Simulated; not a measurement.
## In2Se2 monolayer: gap against applied field, fitted and tested on a withheld row

System: In2Se2 monolayer, 2 Se and 2 In in the cell. Cell as run: a = 3.950, b = 3.950, c = 23.355 Å, angles 90.0, 90.0, 120.0°, 4 atoms. From the study “In2Se2 monolayer in a perpendicular field”.

Method: plane-wave DFT, PBEsol-D3(BJ), built-in PAW; response to a field along the normal, atoms held. Semilocal functionals give gaps that are too small, and excitons are not included. The field series itself is without spin-orbit coupling.

The smaller of the gaps on the path and on the k-mesh, counted as 0 under 0.03 eV.

Results; the value marked ? is withheld:

```tsv
applied field (V/Å)	gap (eV)
-0.3	1.8373
-0.1	1.8399
0	1.8402
0.1	?
0.5	1.8320
```

Choose a law, fit it, and give the withheld gap (applied field = 0.1 V/Å).

**Law.** A field shifts band edges to first order where they sit on different layers and to second order through mixing, so the gap is fitted as a parabola in the field. In symbols, E_g = c0 + c1 F + c2 F², with gap in eV.

**Fit.** Least squares on 4 rows gives c0 = 1.84021, c1 = -1.0386e-4 and c2 = -0.032622.

```tsv
applied field (V/Å)	computed	fit	computed − fit
-0.3	1.8373	1.83731	-0.00001
-0.1	1.8399	1.83989	0.00001
0	1.8402	1.84021	-0.00001
0.5	1.8320	1.83200	0.00000
```

The linear term is -1.0e-4 eV per V/Å and the quadratic one -0.0326 eV per (V/Å)².

**Prediction.** At applied field = 0.1 V/Å the law predicts 1.83987 eV. The computed value is 1.8399 eV, within one unit of its last digit of the prediction. The row lies between fitted rows, so this is an interpolation.

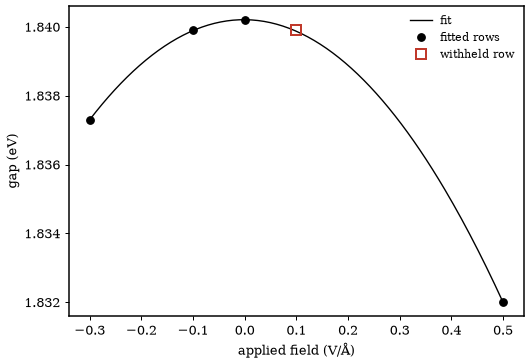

The rows, the fitted law and the withheld row.

Wall times in the study that this comes from, which may hold more runs than are used here (PBEsol-D3(BJ), InSe, 4 atoms, k-mesh 12×12×1, cutoff 420 eV), all on 4 threads of Arm Neoverse V2, shared host:

| run | runs | wall time |
| --- | --- | --- |
| SCF, bands and DOS | 2 | 17 to 19 s each |
| SCF and bands | 3 | 11 to 12 s each |

[Logs are printed without paths, hosts, clocks, repeated set-up lines and the standing remarks that a program may print on its own settings, such as how far it seeks lower states.]

[Hosts, paths, dates, database ids (printed as entryN), source tags and the programs' standing remarks are cut or masked in the printed files.]

[Maps of the electrostatic potential energy from the program leave out the sawtooth potential of an applied field or a dipole correction, so their vacuum need not be flat; planar profiles and work functions include it.]
